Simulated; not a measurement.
# Na3GaC: what a guessed cell relaxes into

Aim: relax a trial structure of Na3GaC and see where it ends.

Program: an electronic-structure code. Level of theory: DFT PBE, scalar-relativistic, plane waves, PAW. These are calculated values, not measurements.

### Step 1. The structure to begin with

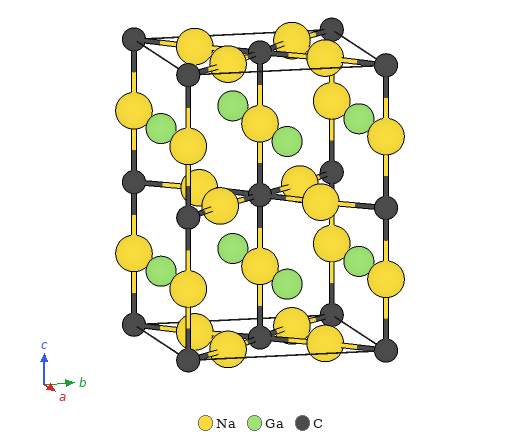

Start, viewed slightly off an axis; sodium yellow, gallium green, carbon dark grey. Atoms on the faces are drawn again on the opposite ones. The cell drawn here is the conventional one.

Structure file:

```cif
data_structure
_symmetry_space_group_name_H-M 'I4/mcm'
_symmetry_Int_Tables_number 140
_cell_length_a 7.1081
_cell_length_b 7.1081
_cell_length_c 10.0524
_cell_angle_alpha 90.000
_cell_angle_beta 90.000
_cell_angle_gamma 90.000
_cell_volume 507.90
loop_
_atom_site_label
_atom_site_type_symbol
_atom_site_symmetry_multiplicity
_atom_site_Wyckoff_symbol
_atom_site_fract_x
_atom_site_fract_y
_atom_site_fract_z
_atom_site_occupancy
Na1 Na 8 h 0.76558 0.26558 0.00000 1
Na2 Na 4 a 0.50000 0.50000 0.25000 1
Ga1 Ga 4 b 0.00000 0.50000 0.25000 1
C1 C 4 c 0.50000 0.50000 0.00000 1
```

A structure generator made this guess: antiperovskite family, tilts a0a0c- (I4/mcm, No. 140). Its size is a rough estimate.

### Step 2. The guess as it stands, on a coarse mesh

The input, input.yaml:

```yaml
crystal:
  lattice:
    - [-3.55406168, 3.55406168, 5.02620223]
    - [3.55406168, -3.55406168, 5.02620223]
    - [3.55406168, 3.55406168, -5.02620223]
  atoms:
    - { symbol: Na, position: [0.26558391, 0.76558391, 0.03116782] }
    - { symbol: Na, position: [0.76558391, 0.73441609, 0.5] }
    - { symbol: Na, position: [0.75, 0.75, 0.0] }
    - { symbol: Na, position: [0.73441609, 0.23441609, 0.96883218] }
    - { symbol: Na, position: [0.23441609, 0.26558391, 0.5] }
    - { symbol: Na, position: [0.25, 0.25, 0.0] }
    - { symbol: Ga, position: [0.75, 0.25, 0.5] }
    - { symbol: Ga, position: [0.25, 0.75, 0.5] }
    - { symbol: C, position: [0.5, 0.5, 0.0] }
    - { symbol: C, position: [0.0, 0.0, 0.0] }
basis:
  ecutwfc: 420
kpoints:
  mp_grid: { grid: [4, 4, 4] }
hamiltonian:
  xc: pbe
scf:
  occupations: { method: gaussian, width: 0.1 }
  lower_state_search: "off"
output:
  forces: true
  stress: true
  eigenvalues: true
```

Launch:

```console
$ dft run input.yaml --threads 1 --pin off --max-ram 2560MiB --backend cpu --events-out ev --progress --plain --runs-dir out
```

What it wrote, shortened:

```text
[...]
SCF converged after 8 iterations
Free energy (F): -16977.585676 eV
[...]
E sigma→0 (E₀):  -16977.574376 eV
Entropy (-TS):   -0.022600 eV (-2.260 meV/atom)
Fermi energy:    2.848459 eV
[...]
--- Forces (eV/Å), atoms counted from 1 ---
  atom   1  Na    -0.04096558    -0.04096558     0.00000000
  atom   2  Na     0.04096558    -0.04096558     0.00000000
  atom   3  Na     0.00000000     0.00000000     0.00000000
  atom   4  Na     0.04096558     0.04096558    -0.00000000
  atom   5  Na    -0.04096558     0.04096558    -0.00000000
  atom   6  Na     0.00000000     0.00000000     0.00000000
  atom   7  Ga     0.00000000     0.00000000     0.00000000
  atom   8  Ga     0.00000000     0.00000000     0.00000000
[...]
--- Stress (GPa, compression-positive) ---
       -1.248599      -0.000000       0.000000
       -0.000000      -1.248599      -0.000000
        0.000000      -0.000000      -1.114950
  P = ⅓ Tr σ = -1.2040 GPa (-12.040 kbar)
--- Band table (eV; the first three rows and the last of 13) ---
[...]
```

It took 7.7 s on 1 thread of Intel Xeon at 2.70GHz, shared host; peak memory 0.55 GiB.

From the probe: pressure -1.2 GPa, largest force 0.06 eV/Å, gap on this mesh none (metal). The relaxation goes to the converged mesh at once.

### Step 3. Spin check on a coarse mesh

Edit input.yaml of step 2 so:

```diff
@@ -14,4 +14,4 @@
     - { symbol: Ga, position: [0.25, 0.75, 0.5] }
-    - { symbol: C, position: [0.5, 0.5, 0.0] }
-    - { symbol: C, position: [0.0, 0.0, 0.0] }
+    - { symbol: C, position: [0.5, 0.5, 0.0], spin: 1.0 }
+    - { symbol: C, position: [0.0, 0.0, 0.0], spin: 1.0 }
 basis:
@@ -29 +29,4 @@
   eigenvalues: true
+  populations: true
+magnetization:
+  spin_polarized: true
```

Launch:

```console
$ dft run input.yaml --threads 1 --pin off --max-ram 2560MiB --backend cpu --events-out ev --progress --plain --runs-dir out
```

What it wrote, shortened:

```text
[...]
SCF converged after 19 iterations
Magnetization: 0.4302 μB (44.2151 up, 43.7849 down)
Absolute magnetization: 3.8049 μB (∫|ρ↑−ρ↓|, with the PAW one-centre terms)
Spin contamination: 0.9626 ħ² per cell (⟨S²⟩ above its minimum at these occupations)
[...]
Free energy (F): -16977.645341 eV
[...]
E sigma→0 (E₀):  -16977.625423 eV
Entropy (-TS):   -0.039835 eV (-3.984 meV/atom)
Fermi energy:    2.979466 eV
[...]
--- Löwdin populations: 10 sites ---
  site symbol       q [e]    m [muB]
     0     Na      8.4115    -0.0347
     1     Na      8.4115    -0.0347
     2     Na      8.4109    -0.0349
     3     Na      8.4115    -0.0347
     4     Na      8.4115    -0.0347
     5     Na      8.4109    -0.0349
     6     Ga     13.5885    -0.7883
     7     Ga     13.5885    -0.7883
     8      C      5.0710     1.1133
     9      C      5.0710     1.1133
  spilling = 0.002421 (of n_electrons = 88.000000)
```

Run time: 36 s. Hardware: 1 thread of Intel Xeon at 2.70GHz, shared host; peak memory 0.71 GiB.

By site:

| atom | moment in the atom's sphere (μB) | Löwdin electrons |
| --- | --- | --- |
| Na1 | 0.00 | 8.41 |
| Na2 | 0.00 | 8.41 |
| Na3 | 0.00 | 8.41 |
| Na4 | 0.00 | 8.41 |
| Na5 | 0.00 | 8.41 |
| Na6 | 0.00 | 8.41 |
| Ga7 | -0.32 | 13.59 |
| Ga8 | -0.32 | 13.59 |
| C9 | 0.76 | 5.07 |
| C10 | 0.76 | 5.07 |

The Löwdin counts miss 0.21 of the 88 electrons, which the atomic orbitals do not span, so they are no charges.

The same cell is solved with trial moments on C. The largest site moment that stays is 0.76 μB and the cell's total 0.43 μB. The workflow keeps spin only above 0.25 μB on a site, so spin is kept from here on.

[end of part 1 of 3]
